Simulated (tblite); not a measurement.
Saddle-point search of C$_{4}$H$_{10}$OSi

C$_{4}$H$_{10}$OSi, computed with GFN2-xTB saddle search (eigenvector following) and harmonic vibrations, gas phase (tblite 0.8.0).

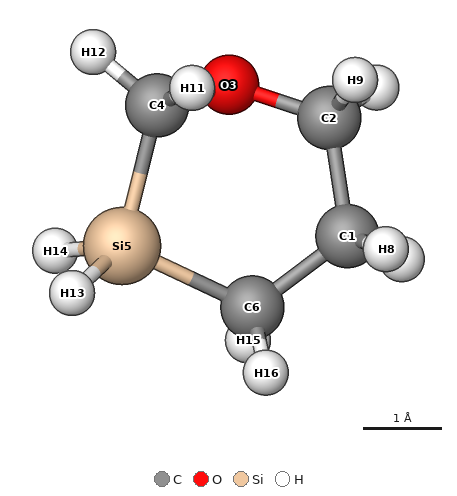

**Figure 1.** The starting structure (ball-and-stick view, seen at a tilt; atoms are numbered from 1 in the order of the input). Bond lengths as drawn: C–C 1.54 to 1.55 Å, C–H 1.09 to 1.10 Å, C–O 1.40 to 1.43 Å, C–Si 1.90 to 1.91 Å and H–Si 1.47 Å.

### Input file
```
{"job": {"xc": "GFN2-xTB", "basis": "xTB", "kind": "saddle"}, "charge": 0, "multiplicity": 1}
C      1.417953     0.303425     0.030756
C      0.450411     1.417718    -0.457003
O     -0.811570     1.023000    -0.909127
C     -1.626494     0.464651     0.122172
Si    -1.015921    -1.329844     0.216884
C      0.878331    -1.137043     0.090629
H      2.290896     0.314481    -0.623051
H      1.764461     0.585375     1.026917
H      0.322205     2.151031     0.356908
H      0.892776     1.941375    -1.309426
H     -1.524714     1.050749     1.043092
H     -2.655287     0.561665    -0.222774
H     -1.435412    -1.997139     1.454790
H     -1.514968    -2.036392    -0.965936
H      1.216308    -1.679406    -0.794092
H      1.351025    -1.633645     0.939262
```

The first line tells a small driver script what to run in tblite; the rest is the geometry in Å.

Launch command:
```bash
OMP_NUM_THREADS=1 python <driver script> task.json out
```

### Output
```
step      E/eV     max force
  0    -528.82361   0.0562
  1    -528.82142   0.0811
  2    -528.82255   0.1585
  3    -528.82181   0.0299
  4    -528.82357   0.0478
  5    -528.82724   0.0559
  6    -528.83327   0.0293
  7    -528.84191   0.0466
  8    -528.85102   0.0490
  9    -528.86041   0.0641
 10    -528.86977   0.0911
 11    -528.88021   0.0368
 12    -528.89225   0.0685
 13    -528.90422   0.0796
 14    -528.91408   0.1363
 15    -528.91759   0.2784
 16    -528.91865   0.0414
 17    -528.92418   0.0342
 18    -528.93071   0.0514
 19    -528.93582   0.0596
 20    -528.93929   0.1186
 21    -528.93790   0.0127
 22    -528.93982   0.0227
 23    -528.94121   0.0236
 24    -528.94206   0.0254
 25    -528.94235   0.0209
 26    -528.94238   0.0000
lowest wavenumbers (cm-1): -98.9 96.0 293.7 324.0 411.0 453.3
```

### Trajectory as extended XYZ (Å, eV, eV/Å), 12 frames, from step=0 to step=26
```
16
Properties=species:S:1:pos:R:3:forces:R:3 step=0 energy=-528.82361
C     1.4180    0.3034    0.0308   -0.0210   0.0110   0.0510
C     0.4504    1.4177   -0.4570    0.0110   0.0020  -0.0130
O    -0.8116    1.0230   -0.9091   -0.0120  -0.0120  -0.0050
C    -1.6265    0.4647    0.1222    0.0080   0.0000  -0.0020
Si   -1.0159   -1.3298    0.2169    0.0060   0.0000   0.0120
C     0.8783   -1.1370    0.0906    0.0020  -0.0020  -0.0430
H     2.2909    0.3145   -0.6231    0.0400  -0.0020   0.0310
H     1.7645    0.5854    1.0269   -0.0280   0.0000   0.0010
H     0.3222    2.1510    0.3569   -0.0010   0.0030   0.0020
H     0.8928    1.9414   -1.3094    0.0040  -0.0190   0.0030
H    -1.5247    1.0507    1.0431   -0.0040   0.0030  -0.0190
H    -2.6553    0.5617   -0.2228   -0.0080   0.0020  -0.0100
H    -1.4354   -1.9971    1.4548    0.0140   0.0120   0.0180
H    -1.5150   -2.0364   -0.9659   -0.0120  -0.0010   0.0240
H     1.2163   -1.6794   -0.7941   -0.0270   0.0240  -0.0170
H     1.3510   -1.6336    0.9393    0.0280  -0.0210  -0.0350
16
Properties=species:S:1:pos:R:3:forces:R:3 step=2 energy=-528.82255
C     1.4474    0.2901   -0.0181    0.0530   0.0680   0.0090
C     0.4539    1.4290   -0.3860    0.0510   0.0540   0.0050
O    -0.7822    1.0488   -0.9217    0.0300   0.0200   0.0600
C    -1.6482    0.4657    0.0515   -0.0110   0.0210  -0.0030
Si   -1.0139   -1.3157    0.2455   -0.0220   0.0030   0.0010
C     0.8804   -1.1388    0.0969    0.0200   0.0170  -0.0160
H     2.2453    0.2783   -0.7685   -0.0970   0.0220   0.0960
H     1.9126    0.5679    0.9339   -0.0620  -0.0310  -0.1100
H     0.2761    2.0541    0.5109    0.0220  -0.0950  -0.1170
H     0.9068    2.0688   -1.1560   -0.0500  -0.0880   0.1220
H    -1.6329    1.0668    0.9717   -0.0110  -0.0270  -0.0640
H    -2.6545    0.5265   -0.3672    0.0610  -0.0040   0.0060
H    -1.4242   -1.9060    1.5264    0.0150   0.0270  -0.0080
H    -1.5189   -2.1007   -0.8868    0.0040   0.0040   0.0460
H     1.1927   -1.7088   -0.7799   -0.0100   0.0180  -0.0080
H     1.3595   -1.6259    0.9474    0.0090  -0.0090  -0.0190
16
Properties=species:S:1:pos:R:3:forces:R:3 step=4 energy=-528.82357
C     1.4451    0.2906   -0.0183    0.0160   0.0180   0.0050
C     0.4536    1.4271   -0.3876    0.0160   0.0160   0.0050
O    -0.7834    1.0494   -0.9204    0.0120   0.0070   0.0150
C    -1.6465    0.4660    0.0539   -0.0030   0.0060  -0.0070
Si   -1.0136   -1.3153    0.2433   -0.0050   0.0010   0.0050
C     0.8809   -1.1385    0.0982    0.0060   0.0040  -0.0100
H     2.2413    0.2803   -0.7663   -0.0260   0.0080   0.0330
H     1.9079    0.5697    0.9312   -0.0200  -0.0130  -0.0270
H     0.2779    2.0519    0.5056    0.0040  -0.0290  -0.0280
H     0.9060    2.0626   -1.1564   -0.0110  -0.0220   0.0410
H    -1.6283    1.0655    0.9734   -0.0110  -0.0050  -0.0240
H    -2.6525    0.5282   -0.3616    0.0170  -0.0050  -0.0110
H    -1.4248   -1.9091    1.5212    0.0090   0.0190   0.0100
H    -1.5184   -2.0956   -0.8907   -0.0030  -0.0090   0.0260
H     1.1962   -1.7098   -0.7764   -0.0100   0.0120  -0.0150
H     1.3586   -1.6230    0.9510    0.0080  -0.0100  -0.0190
16
Properties=species:S:1:pos:R:3:forces:R:3 step=7 energy=-528.84191
C     1.4595    0.2822   -0.0450   -0.0020   0.0040  -0.0030
C     0.4600    1.4312   -0.3278   -0.0030   0.0150   0.0060
O    -0.7549    1.0796   -0.9282    0.0080   0.0060   0.0190
C    -1.6573    0.4669   -0.0119   -0.0110   0.0040  -0.0050
Si   -1.0086   -1.2996    0.2755   -0.0130  -0.0090   0.0040
C     0.8835   -1.1411    0.0811    0.0010  -0.0170  -0.0060
H     2.2040    0.2767   -0.8427    0.0010   0.0040  -0.0060
H     1.9834    0.5429    0.8762    0.0060  -0.0040  -0.0010
H     0.2485    1.9660    0.6136   -0.0010  -0.0240  -0.0140
H     0.9240    2.1416   -1.0200   -0.0110  -0.0110   0.0370
H    -1.7235    1.0757    0.9012   -0.0120  -0.0130  -0.0380
H    -2.6347    0.4923   -0.4952    0.0320  -0.0060  -0.0070
H    -1.3964   -1.7967    1.6027    0.0150   0.0280  -0.0130
H    -1.5335   -2.1694   -0.7841    0.0080   0.0090   0.0450
H     1.1649   -1.7069   -0.8094   -0.0130   0.0140   0.0060
H     1.3809   -1.6413    0.9139   -0.0050   0.0010  -0.0260
16
Properties=species:S:1:pos:R:3:forces:R:3 step=9 energy=-528.86041
C     1.4694    0.2763   -0.0572    0.0090   0.0220  -0.0040
C     0.4646    1.4311   -0.2819    0.0080   0.0220   0.0070
O    -0.7308    1.0999   -0.9335    0.0100   0.0080   0.0330
C    -1.6633    0.4656   -0.0647   -0.0120   0.0120  -0.0040
Si   -1.0027   -1.2840    0.3064   -0.0160  -0.0040   0.0030
C     0.8837   -1.1435    0.0576   -0.0030  -0.0010  -0.0060
H     2.1863    0.2828   -0.8809   -0.0190   0.0080   0.0120
H     2.0250    0.5174    0.8516   -0.0050  -0.0080  -0.0220
H     0.2244    1.8997    0.6880    0.0050  -0.0380  -0.0360
H     0.9363    2.1914   -0.9151   -0.0200  -0.0300   0.0530
H    -1.7997    1.0830    0.8360   -0.0120  -0.0190  -0.0470
H    -2.6120    0.4585   -0.6033    0.0420  -0.0050  -0.0020
H    -1.3609   -1.6946    1.6709    0.0140   0.0280  -0.0110
H    -1.5496   -2.2240   -0.6795    0.0060   0.0080   0.0420
H     1.1277   -1.6901   -0.8550   -0.0090   0.0040  -0.0080
H     1.4016   -1.6692    0.8607    0.0040  -0.0070  -0.0100
16
Properties=species:S:1:pos:R:3:forces:R:3 step=11 energy=-528.88021
C     1.4780    0.2705   -0.0806    0.0040   0.0060  -0.0050
C     0.4677    1.4276   -0.2306    0.0020   0.0090   0.0090
O    -0.7091    1.1277   -0.9311    0.0050   0.0060   0.0160
C    -1.6678    0.4653   -0.1160   -0.0080   0.0050  -0.0080
Si   -0.9968   -1.2652    0.3301   -0.0070  -0.0020   0.0050
C     0.8854   -1.1456    0.0438   -0.0010  -0.0040  -0.0050
H     2.1469    0.2882   -0.9429   -0.0110   0.0040  -0.0040
H     2.0826    0.4970    0.7998    0.0070  -0.0060  -0.0130
H     0.2027    1.8159    0.7662   -0.0010  -0.0240  -0.0060
H     0.9435    2.2381   -0.7932   -0.0080  -0.0080   0.0350
H    -1.8783    1.0843    0.7692   -0.0130  -0.0100  -0.0310
H    -2.5811    0.4259   -0.7103    0.0240  -0.0060  -0.0110
H    -1.3298   -1.5947    1.7224    0.0100   0.0230  -0.0020
H    -1.5620   -2.2638   -0.5843    0.0030   0.0030   0.0310
H     1.1042   -1.6906   -0.8762   -0.0070   0.0030  -0.0020
H     1.4138   -1.6807    0.8338    0.0010  -0.0020  -0.0100
16
Properties=species:S:1:pos:R:3:forces:R:3 step=14 energy=-528.91408
C     1.4907    0.2602   -0.1151    0.0480   0.0810  -0.0070
C     0.4714    1.4157   -0.1360    0.0370   0.0440   0.0110
O    -0.6696    1.1765   -0.9208    0.0000  -0.0010   0.0940
C    -1.6722    0.4610   -0.2100   -0.0260   0.0420  -0.0100
Si   -0.9829   -1.2249    0.3785   -0.0280   0.0100   0.0030
C     0.8849   -1.1494    0.0092   -0.0150   0.0430  -0.0070
H     2.0818    0.3083   -1.0354   -0.0710   0.0150   0.0900
H     2.1711    0.4536    0.7204   -0.0530  -0.0150  -0.0840
H     0.1635    1.6618    0.8962    0.0300  -0.0490  -0.1210
H     0.9512    2.3043   -0.5700   -0.0500  -0.1030   0.0740
H    -2.0236    1.0798    0.6330    0.0070  -0.0410  -0.0810
H    -2.5070    0.3575   -0.9068    0.0760   0.0060   0.0300
H    -1.2542   -1.3958    1.8127    0.0080   0.0190  -0.0050
H    -1.5880   -2.3191   -0.3883   -0.0010   0.0050   0.0260
H     1.0483   -1.6776   -0.9297    0.0040  -0.0270  -0.0510
H     1.4345   -1.7119    0.7620    0.0320  -0.0310   0.0380
16
Properties=species:S:1:pos:R:3:forces:R:3 step=16 energy=-528.91865
C     1.4895    0.2600   -0.1287    0.0180   0.0180  -0.0040
C     0.4723    1.4134   -0.1238    0.0110   0.0090   0.0080
O    -0.6690    1.1902   -0.9114    0.0020   0.0040   0.0280
C    -1.6721    0.4636   -0.2159   -0.0060   0.0110  -0.0090
Si   -0.9830   -1.2211    0.3753   -0.0040   0.0050   0.0030
C     0.8878   -1.1501    0.0153    0.0030   0.0070  -0.0030
H     2.0530    0.3094   -1.0632   -0.0300   0.0040   0.0220
H     2.1911    0.4551    0.6861   -0.0110  -0.0070  -0.0360
H     0.1661    1.6376    0.9103    0.0060  -0.0230  -0.0240
H     0.9513    2.3074   -0.5392   -0.0120  -0.0220   0.0330
H    -2.0389    1.0752    0.6232   -0.0070  -0.0120  -0.0300
H    -2.4957    0.3571   -0.9227    0.0250  -0.0020  -0.0040
H    -1.2562   -1.3864    1.8095    0.0060   0.0160   0.0030
H    -1.5900   -2.3168   -0.3867   -0.0020  -0.0010   0.0170
H     1.0616   -1.6965   -0.9130   -0.0020  -0.0020  -0.0050
H     1.4322   -1.6981    0.7849    0.0050  -0.0030   0.0010
16
Properties=species:S:1:pos:R:3:forces:R:3 step=18 energy=-528.93071
C     1.4914    0.2570   -0.1421    0.0060   0.0130  -0.0040
C     0.4737    1.4058   -0.0809    0.0030   0.0090   0.0080
O    -0.6538    1.2162   -0.8981   -0.0080  -0.0020   0.0330
C    -1.6709    0.4603   -0.2562   -0.0200   0.0130  -0.0070
Si   -0.9759   -1.2011    0.3978   -0.0130  -0.0050   0.0060
C     0.8871   -1.1522   -0.0027   -0.0030  -0.0050  -0.0030
H     2.0185    0.3251   -1.0958   -0.0130   0.0040   0.0090
H     2.2217    0.4358    0.6499   -0.0030  -0.0040  -0.0170
H     0.1532    1.5683    0.9600    0.0060  -0.0140  -0.0250
H     0.9533    2.3239   -0.4390   -0.0130  -0.0250   0.0250
H    -2.1073    1.0655    0.5550    0.0060  -0.0240  -0.0450
H    -2.4480    0.3231   -1.0103    0.0410   0.0030   0.0180
H    -1.2158   -1.2925    1.8461    0.0090   0.0140  -0.0190
H    -1.6059   -2.3325   -0.2916    0.0080   0.0190   0.0250
H     1.0361   -1.6890   -0.9413   -0.0040   0.0020   0.0040
H     1.4427   -1.7137    0.7493   -0.0020   0.0020  -0.0070
16
Properties=species:S:1:pos:R:3:forces:R:3 step=21 energy=-528.93790
C     1.4901    0.2547   -0.1623    0.0020   0.0010  -0.0020
C     0.4754    1.3991   -0.0428    0.0010  -0.0010   0.0030
O    -0.6461    1.2465   -0.8760   -0.0010   0.0020   0.0070
C    -1.6690    0.4590   -0.2854   -0.0020   0.0030  -0.0040
Si   -0.9716   -1.1850    0.4087    0.0000   0.0020   0.0020
C     0.8877   -1.1538   -0.0078    0.0000   0.0000  -0.0010
H     1.9690    0.3351   -1.1397   -0.0070   0.0010  -0.0010
H     2.2576    0.4245    0.5952    0.0020  -0.0020  -0.0080
H     0.1513    1.5081    1.0028    0.0000  -0.0070   0.0020
H     0.9551    2.3335   -0.3525    0.0000  -0.0010   0.0100
H    -2.1641    1.0495    0.5010   -0.0040  -0.0050  -0.0110
H    -2.4018    0.3000   -1.0771    0.0100  -0.0020  -0.0040
H    -1.1919   -1.2275    1.8617    0.0030   0.0080   0.0010
H    -1.6171   -2.3342   -0.2317   -0.0010   0.0010   0.0080
H     1.0306   -1.7003   -0.9413   -0.0010  -0.0010  -0.0010
H     1.4448   -1.7095    0.7473    0.0000   0.0000  -0.0010
16
Properties=species:S:1:pos:R:3:forces:R:3 step=23 energy=-528.94121
C     1.4890    0.2531   -0.1724    0.0050   0.0070  -0.0020
C     0.4764    1.3941   -0.0139    0.0030   0.0010   0.0010
O    -0.6398    1.2679   -0.8594   -0.0080  -0.0040   0.0170
C    -1.6666    0.4558   -0.3096   -0.0090   0.0080  -0.0050
Si   -0.9672   -1.1716    0.4224   -0.0040   0.0000   0.0020
C     0.8864   -1.1553   -0.0180   -0.0010   0.0000  -0.0010
H     1.9405    0.3461   -1.1620   -0.0070   0.0010   0.0090
H     2.2769    0.4129    0.5663   -0.0060  -0.0020  -0.0100
H     0.1485    1.4661    1.0338    0.0030  -0.0030  -0.0090
H     0.9567    2.3391   -0.2892   -0.0040  -0.0090   0.0070
H    -2.2105    1.0356    0.4527    0.0060  -0.0110  -0.0200
H    -2.3612    0.2765   -1.1319    0.0170   0.0030   0.0110
H    -1.1656   -1.1693    1.8797    0.0020   0.0030  -0.0050
H    -1.6285   -2.3364   -0.1719    0.0020   0.0050   0.0060
H     1.0157   -1.6984   -0.9553   -0.0010   0.0000   0.0000
H     1.4494   -1.7163    0.7286    0.0000   0.0000  -0.0010
16
Properties=species:S:1:pos:R:3:forces:R:3 step=26 energy=-528.94238
C     1.4864    0.2519   -0.1820    0.0000   0.0000   0.0000
C     0.4779    1.3897    0.0144    0.0000   0.0000   0.0000
O    -0.6363    1.2916   -0.8374    0.0000   0.0000   0.0000
C    -1.6630    0.4515   -0.3319    0.0000   0.0000   0.0000
Si   -0.9631   -1.1584    0.4366    0.0000   0.0000   0.0000
C     0.8839   -1.1566   -0.0280    0.0000   0.0000   0.0000
H     1.9113    0.3574   -1.1817    0.0000   0.0000   0.0000
H     2.2932    0.4019    0.5376    0.0000   0.0000   0.0000
H     0.1501    1.4291    1.0634    0.0000   0.0000   0.0000
H     0.9594    2.3419   -0.2310    0.0000   0.0000   0.0000
H    -2.2578    1.0169    0.4015    0.0000   0.0000   0.0000
H    -2.3138    0.2514   -1.1843    0.0000   0.0000   0.0000
H    -1.1399   -1.1146    1.8960    0.0000   0.0000   0.0000
H    -1.6409   -2.3348   -0.1131    0.0000   0.0000   0.0000
H     0.9992   -1.6958   -0.9694    0.0000   0.0000   0.0000
H     1.4536   -1.7231    0.7092    0.0000   0.0000   0.0000
```

### Results in brief

| quantity | value |
| --- | --- |
| outcome | converged |
| total energy | −528.9424 eV |
| point group | C1 |
| hardware | 1 CPU thread, shared host |
| wall time | 7.7 s |
| peak memory | 0.2 GiB |

Hardware: one thread of Arm Neoverse N1. The machine was shared with other jobs.
